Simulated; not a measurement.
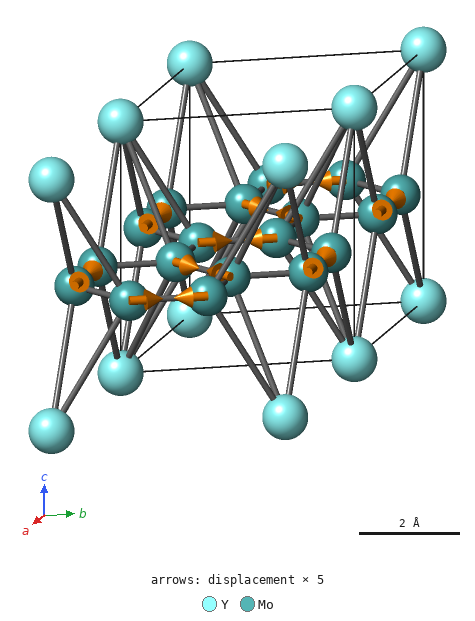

A relaxation of crystalline YMo₆ (a generated structure, set up in P6/mmm) (coarse preliminary run). The starting structure is drawn; orange arrows show the displacements (the part carried along by the change of the cell is left out), magnified 5 times.

A ball-and-stick model of the cell of the calculation, repeated 2 × 1 × 1 with one cell outlined, seen slightly off an axis.

These are results of an electronic-structure code, DFT PBE, scalar-relativistic, plane waves, PAW, not measurements.

Input
```yaml
crystal:
  lattice:
    - [4.84648572, 0.0, 0.0]
    - [-2.42324286, 4.19717975, 0.0]
    - [0.0, 0.0, 5.24088115]
  atoms:
    - { symbol: "Y", position: [0.0, 0.0, 0.0] }
    - { symbol: Mo, position: [0.33289683, 0.0, 0.5] }
    - { symbol: Mo, position: [0.66710317, 0.0, 0.5] }
    - { symbol: Mo, position: [0.0, 0.33289683, 0.5] }
    - { symbol: Mo, position: [0.0, 0.66710317, 0.5] }
    - { symbol: Mo, position: [0.66710317, 0.66710317, 0.5] }
    - { symbol: Mo, position: [0.33289683, 0.33289683, 0.5] }
basis:
  ecutwfc: 420
kpoints:
  mp_grid: { grid: [6, 6, 4] }
hamiltonian:
  xc: pbe
scf:
  occupations: { method: gaussian, width: 0.1 }
  lower_state_search: "off"
output:
  forces: true
  stress: true
  eigenvalues: true
relax:
  adjacent_minimum: "off"
  f_tol: 0.04
  max_steps: 70
  cell: { stress_tol: 0.4 }
```

Launched with:
```bash
dft run input.yaml --threads 1 --pin off --max-ram 2560MiB --backend cpu --events-out ev --progress --plain --runs-dir out
```

**Which element moves most?**

Molybdenum: up to 0.14 Å, against 0.00 Å for yttrium.

**Describe the change and its energy.**

The largest moves relative to the cell, 0.14 Å, are those of Mo2, Mo3, Mo4, Mo5, Mo6 and Mo7. Mo5 goes along −b. Y stays in place. The volume changes by +37.0 %, with a = b 4.846 → 7.595 Å (+56.7 %), c 5.241 → 2.923 Å (−44.2 %). Among the contacts that change: Mo2–Mo2 5.241 → 2.923 Å, Y1–Y1 5.241 → 2.923 Å, Mo2–Mo4 2.794 → 4.625 Å, Mo2–Mo4 (another image) 2.800 → 4.270 Å. Bond angles that change, for instance: Y1–Mo4–Y1 116.8° → 57.4°, Y1–Mo4–Mo5 121.6° → 151.3°, Y1–Mo4–Mo3 74.8° → 64.0°. The space group stays P6/mmm (No. 191). The energy falls by 131.479 eV per cell of the calculation in 26 accepted moves (30 points after the start). The largest force component goes from 1.6 to 0.00032 eV/Å. The pressure goes from 526.32 to −0.04 GPa. The line search rejected the trial step at point 15 of the run, counted from 0. The SCF was repeated 3 times at an unchanged geometry on a basis and grid sized afresh for the cell, which shifted the energy by 4.170 eV per cell of the calculation at most. Cost: 4.2 min on 1 thread of Intel(R) Xeon(R) CPU @ 2.60GHz (Ice Lake) (shared host), peak memory 0.55 GiB.
